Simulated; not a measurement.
C₃H₁₀AlNS (SMILES C[S][AlH][N](C)C)

```xyz
16

C    -1.0673    1.3643   -0.5817
C     1.2857   -0.8875    1.2550
C     3.6281   -0.3580    1.4516
Al    2.1893    1.5845    0.0019
N     2.3360    0.0572    0.9281
S     0.3838    2.4547   -0.9012
H    -0.9373    0.3708   -1.0321
H    -1.9295    1.8524   -1.0566
H    -1.2723    1.2630    0.4928
H     3.4947    2.4418   -0.2171
H     1.1682   -1.0105    2.3513
H     1.4954   -1.8961    0.8432
H     0.3145   -0.5643    0.8544
H     4.4136    0.3704    1.1948
H     3.9402   -1.3419    1.0456
H     3.6127   -0.4563    2.5563
```

Geometry: B3LYP/def2-SVP.

All numbers below come from isolated molecule in a Gaussian basis; Kohn-Sham density functional theory, functional PBE0.

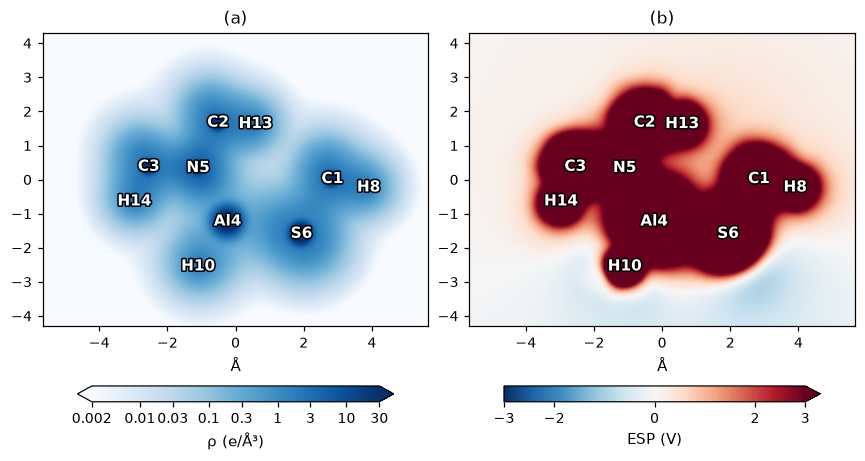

Figure 1. (a) electron density; (b) molecular electrostatic potential on the plane of atoms C2, N5 and C3.

**What does the map show?**

- The plane passes through C, Al, N, S and H nuclei.
- C–N (1.45 Å): ρ is about 1.9 e/Å³ halfway.
- Al–N (1.79 Å): the density is about 0.81 e/Å³ at the midpoint.
- C–S (1.84 Å): ρ is about 1.1 e/Å³ halfway.
- Al–S (2.20 Å): the density is about 0.66 e/Å³ at the midpoint.
- C–H (1.10 Å): ρ at the midpoint is about 1.9 e/Å³.
- In this plane, outside the dense part of the molecule, the potential is most negative (−0.9 V) near S6.

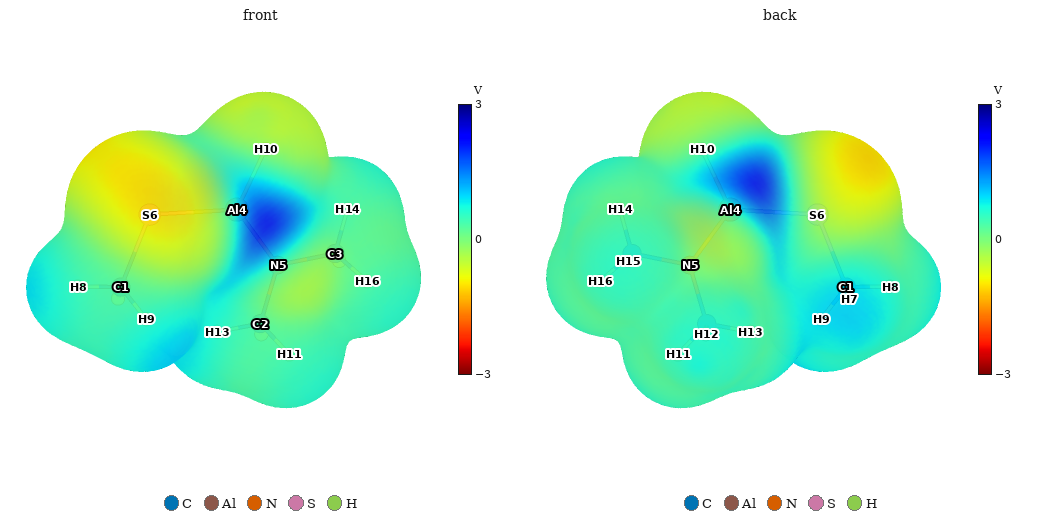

Figure 2. The electrostatic potential painted on the density surface at 0.002 e/bohr³, seen from the front and from behind; the colour scale runs from red (negative) to blue (positive).

**Which sites attract a positive test charge, and which a negative one?**

A positive charge is drawn to the negative regions and a negative charge to the positive ones. The most negative region (about −1.1 V) lies over S6, the most positive (about +2.0 V) over Al4.

**How polar is the molecule by this calculation?**

Its dipole moment is 2.53 D.

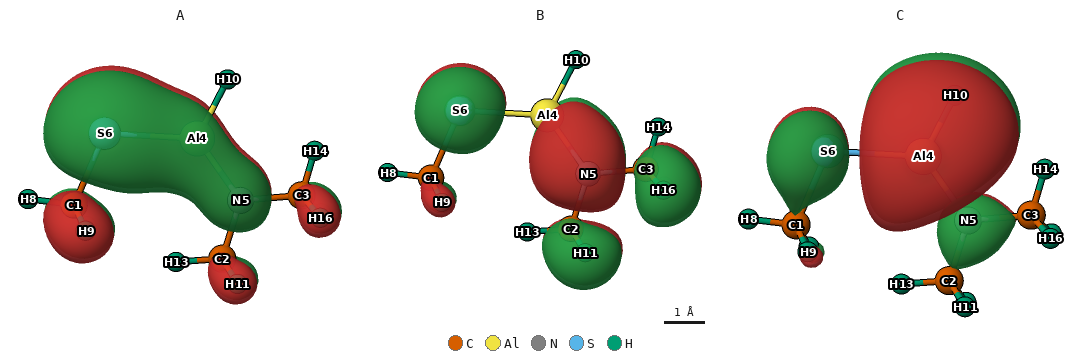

Figure 3. Three frontier orbitals at ±0.06 Å⁻³ᐟ² (green and red are the two phases), in no order.

**Which picture is the HOMO−1, the HOMO and the LUMO?**

A is the HOMO−1 (−7.16 eV). By Hirshfeld shares it lies mainly on S6 (about 60 %), Al4 (about 15 %) and N5 (about 5 %). B is the HOMO (−6.45 eV). Its weight (Hirshfeld) is mainly on N5 (about 45 %), S6 (about 15 %), Al4 (about 10 %), C3 (about 5 %) and C2 (about 5 %). C is the LUMO (−0.39 eV). By Hirshfeld shares it lies mainly on Al4 (about 65 %), S6 (about 10 %), N5 (about 10 %) and H10 (about 5 %).

**What is the HOMO–LUMO gap?**

6.06 eV between the orbital energies.

The run behind this (16 atoms in its input) took 6.3 s (wall time) on 4 threads of Arm Neoverse V1. Launch command: `dft run input.yaml --threads 4 --pin off --max-ram 7830MiB --events-out events.jsonl --progress --plain --runs-dir runs`. The host was shared with other jobs. The program was a development build.
